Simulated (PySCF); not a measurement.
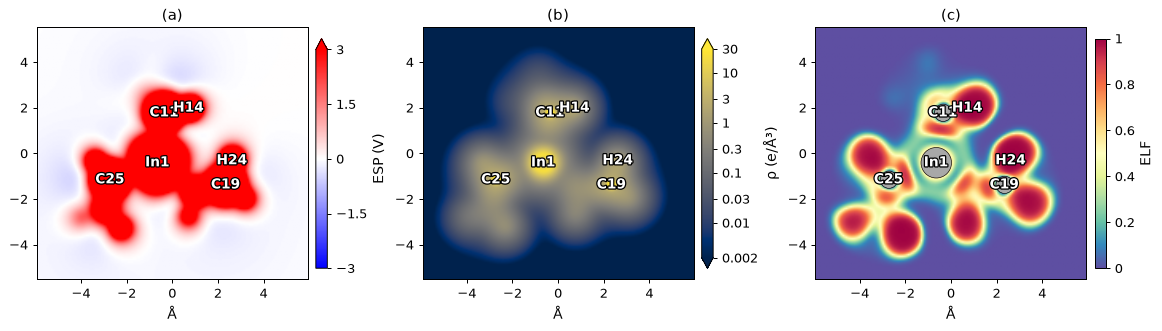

Figure 1: C$_{8}$H$_{21}$InTe (In(TeMe2)Et3). (a) electrostatic potential; (b) electron density; (c) electron localisation function on the plane of atoms C11, In1 and C25. Grey discs cover the atomic cores in the ELF map.

Geometry: PBE0-D3(BJ)/def2-SVP; core potentials replace the inner electrons of In and Te.

Theory: B3LYP/def2-SVPD, SCF density, gas phase, scalar-relativistic core potentials on the heavy atoms (PySCF).

```xyz
31

In   -0.1888    0.2879   -0.8217
Te   -0.9518   -0.5260    2.0230
C     0.7320    0.4064    2.9747
C    -0.0121   -2.4463    1.8271
H     1.6120    0.2950    2.3294
H     0.8994   -0.0495    3.9583
H     0.4903    1.4710    3.0893
H     0.9618   -2.3154    1.3392
H     0.0997   -2.9095    2.8151
H    -0.6623   -3.0623    1.1922
C     1.9978    0.1481   -0.5498
C     2.7475   -0.0314   -1.8665
H     2.2192   -0.6980    0.1247
H     2.3491    1.0559   -0.0302
H     3.8413   -0.1125   -1.7295
H     2.4264   -0.9407   -2.4017
H     2.5795    0.8145   -2.5539
C    -1.1039    2.2866   -0.7972
C    -0.7181    3.1360    0.4072
H    -2.1994    2.1759   -0.8585
H    -0.8001    2.7913   -1.7308
H    -1.1318    4.1596    0.3611
H    -1.0862    2.6988    1.3525
H     0.3753    3.2381    0.5112
C    -1.2064   -1.4128   -1.7828
C    -2.6154   -1.6862   -1.2721
H    -0.5684   -2.3060   -1.6719
H    -1.2359   -1.1988   -2.8652
H    -3.1119   -2.5187   -1.8034
H    -2.6295   -1.9558   -0.2004
H    -3.2707   -0.8057   -1.3757
```

**What do the fields say about this system?**

The section cuts through In, C and H sites. C–In (2.21 Å): the density is about 0.6 e/Å³ at the midpoint; the ELF peaks at about 0.90 in the valence shell of C, 0.7 Å from its nucleus, and drops to about 0.15 between the two atoms. C–H (1.10 Å): ρ at the midpoint is about 1.9 e/Å³; the ELF climbs to about 1 towards the hydrogen, as it does in any bond to H; a covalent bond by its length. Outside the dense part of the molecule the potential is most negative (−0.5 V) near H27, which lies off the plane.

Cost: the TDDFT B3LYP/def2-SVPD run behind this (31 atoms in its input) took 91 s (wall time) on 2 threads of AMD EPYC 9R45, with a peak memory of 3.1 GiB. The host was shared, so the time is rough.
